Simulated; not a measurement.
## C$_{3}$H$_{6}$B: single-point calculation

The run: single-point calculation of C$_{3}$H$_{6}$B, multiplicity 2. Method and program: MP2/def2-SVP, UHF.

The geometry was optimised with B3LYP/def2-SVP.

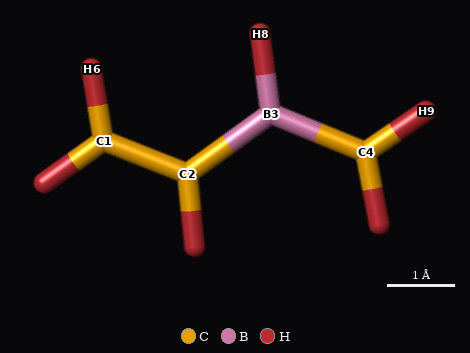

Figure 1. The structure as given in the input (stick view, seen on its broad side; atoms are numbered from 1 in the order of the input).

**The input**
```yaml
crystal:
  periodic: [false, false, false]
  atoms:
    - {symbol: C, position_ang: [-1.846986, 0.419142, 0.956780]}
    - {symbol: C, position_ang: [-0.903782, -0.178288, 0.196360]}
    - {symbol: B, position_ang: [0.586718, 0.239077, 0.238088]}
    - {symbol: C, position_ang: [1.644469, -0.453131, -0.631049]}
    - {symbol: H, position_ang: [-2.903895, 0.128122, 0.932607]}
    - {symbol: H, position_ang: [-1.584106, 1.234055, 1.640969]}
    - {symbol: H, position_ang: [-1.236599, -0.988989, -0.468089]}
    - {symbol: H, position_ang: [0.917191, 1.138318, 0.981017]}
    - {symbol: H, position_ang: [2.704335, -0.172089, -0.628258]}
    - {symbol: H, position_ang: [1.408156, -1.279018, -1.315125]}
basis:
  gaussian:
    orbitals: def2-SVP
magnetization:
  spin_polarized: true
  initial_magnetization: 1
correlation:
  method: mp2
  frozen_orbitals: {B: 1, C: 1, H: 0}
```

Machine: 1 thread of Arm Neoverse V1, 24 GiB of memory available, shared host.

Run as:
```bash
dft run in.yaml --threads 1 --pin off --max-ram 3480MiB --events-out events.jsonl --progress --plain --runs-dir runs
```

**Log**
```
Functional definition: HF
  name "HF"
  exchange = exact_x
  correlation = 0
894 factors; integrals over basis functions are off by at most 1.3e-3 eV
mean field evaluation 1: about -3851.1579 eV, gradient 1.8e1 eV
mean field evaluation 2: about -3851.2430 eV, gradient 1.8e1 eV
mean field evaluation 4: about -3853.6110 eV, gradient 2.4e0 eV
mean field evaluation 8: about -3853.6796 eV, gradient 3.0e-1 eV
mean field evaluation 16: about -3853.7095 eV, gradient 8.1e-2 eV
mean field evaluation 32: about -3853.7098 eV, gradient 1.2e-5 eV
mean field -3853.70982916 eV, -141.6212240833 hartree, gradient 4.7e-6 eV, S^2 0.903215; 3 other end points of the search recorded, 0 dependent functions left out
4 core orbitals not correlated: weight in the atoms' cores, before any rotation towards them, 1.000 or more for the frozen orbitals, at most 0.000 for the correlated occupied ones
reference -3853.70982916 eV, -141.6212240833 hartree; 11, 10 occupied and 71, 72 virtual orbitals, 894 factors
second order -12.27149560 eV of doubles, -0.00000000 eV of singles
Total energy: -3865.98132476 eV, -142.0721932286 hartree
```

**Results in brief**

| quantity | value |
| --- | --- |
| outcome | converged |
| total energy | −142.072193 hartree |
| SCF energy | −141.621224 hartree |
| MP2 energy | −142.072193 hartree |
| correlation energy | −0.450969 hartree |
| basis functions | 86 |
| ⟨S²⟩ | 0.903 |
| SCF solution under orbital rotations | stable |
| wall time | 2.6 s |
| peak memory | 0.15 GiB |

**Notes**

⟨S²⟩ is 0.90 against 0.75 for a pure state: the solution is spin-contaminated.
